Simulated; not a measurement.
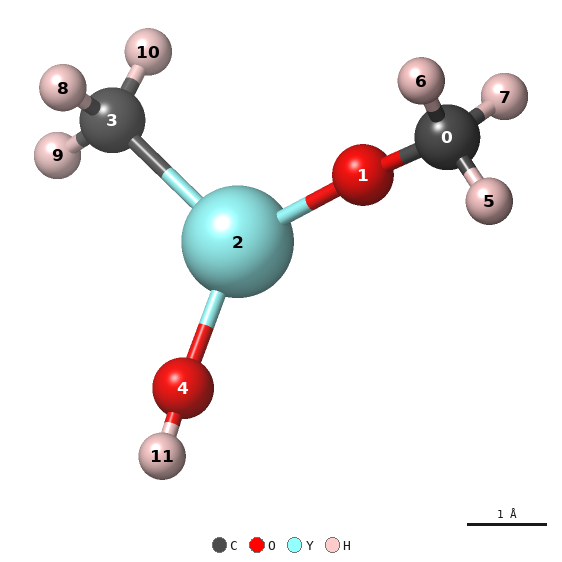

The picture shows the input geometry. Atoms are numbered from 0, in the order of the input.

Input:

```yaml
crystal:
  periodic: [false, false, false]
  atoms:
    - {symbol: C, position_ang: [-1.975213, 1.676728, 0.611950]}
    - {symbol: O, position_ang: [-0.997969, 0.864002, 0.060217]}
    - {symbol: Y, position_ang: [0.557899, -0.137262, -0.745349]}
    - {symbol: C, position_ang: [1.004652, -2.253286, 0.246714]}
    - {symbol: O, position_ang: [2.105116, 0.734464, -1.711420]}
    - {symbol: H, position_ang: [-1.937687, 2.693357, 0.197986]}
    - {symbol: H, position_ang: [-1.858296, 1.756758, 1.700408]}
    - {symbol: H, position_ang: [-2.979128, 1.276378, 0.419222]}
    - {symbol: H, position_ang: [1.526974, -2.134402, 1.207337]}
    - {symbol: H, position_ang: [1.650768, -2.898806, -0.362998]}
    - {symbol: H, position_ang: [0.099733, -2.832958, 0.473324]}
    - {symbol: H, position_ang: [2.803131, 1.255007, -2.097379]}
basis:
  gaussian: {orbitals: def2-SVP}
hamiltonian: {xc: {name: r2SCAN}}
md: {timestep: 1 fs, n_steps: 30, ensemble: nvt_langevin, temperature: 700, initial_velocities: maxwell_boltzmann, friction: 0.01, seed: 969}
```

Command:

```sh
dft run in.yaml --threads 4 --pin off --events-out ev --progress --plain --max-ram 10444MiB
```

Output (its end):

```
mean field -7319.57783786 eV, -268.9895241531 hartree, gradient 2.7e-5 eV, S^2 0.000000; 1 other end points of the search recorded, 0 dependent functions left out
the calculation of the forces begins
reference -7319.57786427 eV, -268.9895251237 hartree; 23, 23 occupied and 99, 99 virtual orbitals, 1297 factors
md step    30: t =    30.00 fs  T =   569.8 K  F+E_penalty+E_count = -7319.57783786 eV  E_kin = 0.883760 eV  (30 SCF iters)
Total energy: -7319.57786427 eV, -268.9895251237 hartree
Atom 0 at    -1.983430     1.453183     0.829985 Å, force    -0.341934    -1.010069    -0.430317 eV/Å
Atom 1 at    -1.067440     0.851753    -0.034047 Å, force     1.302555    -0.075894     0.170081 eV/Å
Atom 2 at     0.625270    -0.149527    -0.688726 Å, force     0.157982     1.001654    -0.398248 eV/Å
Atom 3 at     1.111438    -2.219168     0.278740 Å, force    -0.760453    -0.294403    -1.441630 eV/Å
Atom 4 at     1.975899     0.853481    -1.912412 Å, force     0.164313     1.239573    -0.528690 eV/Å
Atom 5 at    -2.226953     2.487426     0.533527 Å, force     0.071100     0.143558     0.033659 eV/Å
Atom 6 at    -1.669049     1.438690     1.906119 Å, force    -0.080971     0.021181    -0.443443 eV/Å
Atom 7 at    -2.901539     0.838063     0.709703 Å, force    -0.255131     0.466404     0.575428 eV/Å
Atom 8 at     1.260420    -2.832051     1.176574 Å, force     0.168813    -0.023535     0.056441 eV/Å
Atom 9 at     1.469595    -2.847321    -0.637661 Å, force    -0.336781     0.724766     1.161516 eV/Å
Atom 10 at    -0.043687    -2.219593     0.147802 Å, force     0.656205    -0.433157     0.172255 eV/Å
Atom 11 at     2.339563     1.644930    -2.417373 Å, force    -0.745699    -1.760077     1.072948 eV/Å
Dipole moment:    -0.217760     0.154108    -0.188976 e Å
```

The run converged.

The run behind this (12 atoms in its input) took 49 s of wall time on 4 threads of Intel Xeon Platinum 8581C. The host was shared, and the program was a development build.
